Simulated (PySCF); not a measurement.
**C3H5NOSi (SMILES N#C/C=C\O[SiH3]): density, localisation and related maps**

Input

```
{"job": {"kind": "uv", "xc": "PBE0", "basis": "def2-SVPD", "nstates": 5, "ntriplets": 0}, "charge": 0, "multiplicity": 1}
N     -1.621800     1.884000    -0.480000
C     -1.637700     0.723300    -0.347200
C     -1.821800    -0.640700    -0.371000
C     -0.991700    -1.635600     0.169700
O      0.217600    -1.642000     0.608300
Si     1.404200    -0.367400     0.191900
H     -2.844400    -0.925300    -0.601700
H     -1.385700    -2.696600     0.165800
H      2.464500    -1.047800     0.910900
H      1.199000    -0.182100    -1.187100
H      1.183100     0.924400     0.815300
```

Run with:

```sh
OMP_NUM_THREADS=1 python probes_run.py task.json out
```

Geometry: GFN2-xTB, MD frame at 250 fs, 600 K.

Method: PySCF 2.14.0, PBE0/def2-SVPD, SCF density, gas phase.

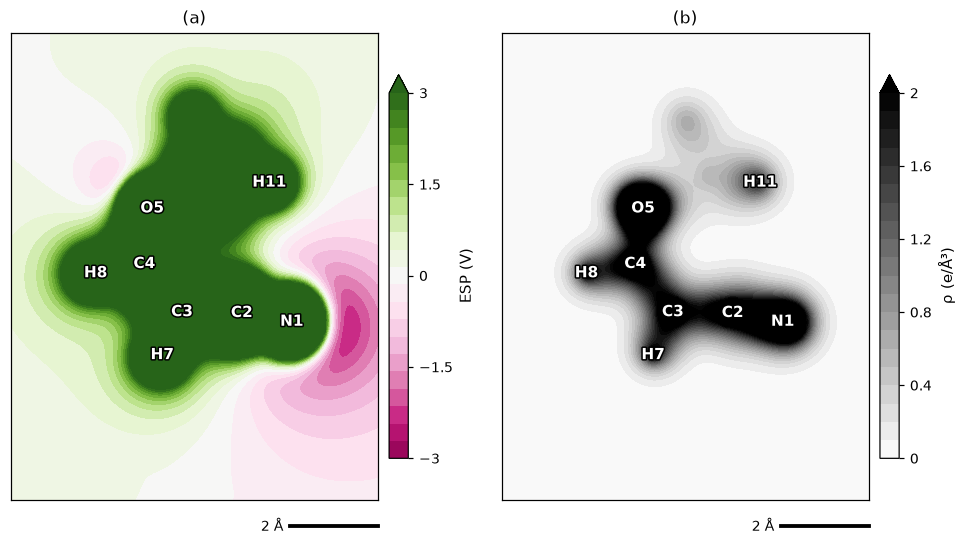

Figure 1. (a) electrostatic potential; (b) total electron density on the plane of atoms O5, C4 and H8.

> What does the map show?

The plane passes through N, C, O and H nuclei.
C–N (1.17 Å): ρ is about 3.4 e/Å³ halfway.
C–O (1.29 Å): ρ is about 2.7 e/Å³ halfway.
C–C (1.38 Å): ρ is about 2 e/Å³ halfway.
C–H (1.09 Å): ρ at the midpoint is about 2 e/Å³.
In this plane, outside the dense part of the molecule, the potential is most negative (−2.3 V) near N1.

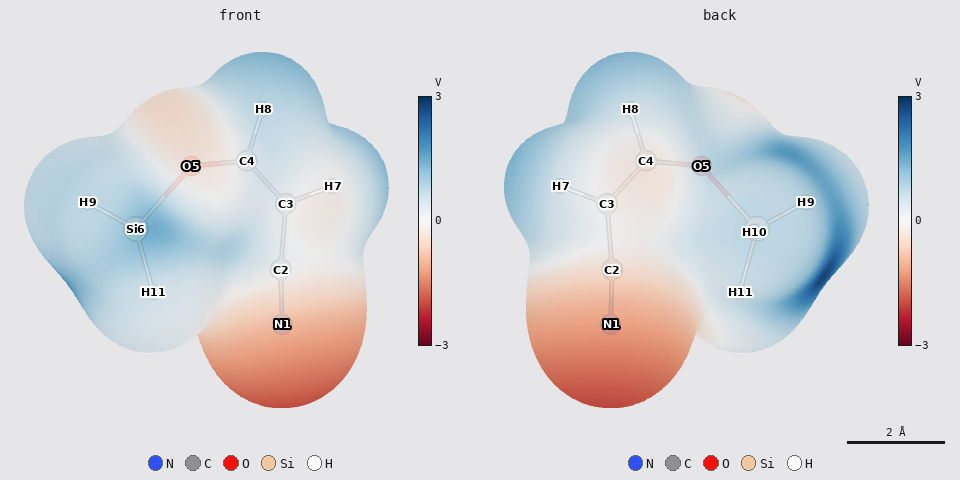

Figure 2. The electrostatic potential painted on the density surface at 0.002 e/bohr³, seen from the front and from behind; the colour scale runs from red (negative) to blue (positive).

> Where is the surface potential most negative and most positive?

The most negative region (about −2.0 V) lies over N1, the most positive (about +2.6 V) over Si6. N1 is a likely acceptor of a hydrogen bond.

> What dipole moment does the calculation give?

Its dipole moment is 3.88 D.

The TDDFT PBE0/def2-SVPD run behind this (11 atoms in its input) took 12 s on one thread of Intel Xeon 6975P-C, with a peak memory of 0.73 GiB. The host was shared, so the time is rough.
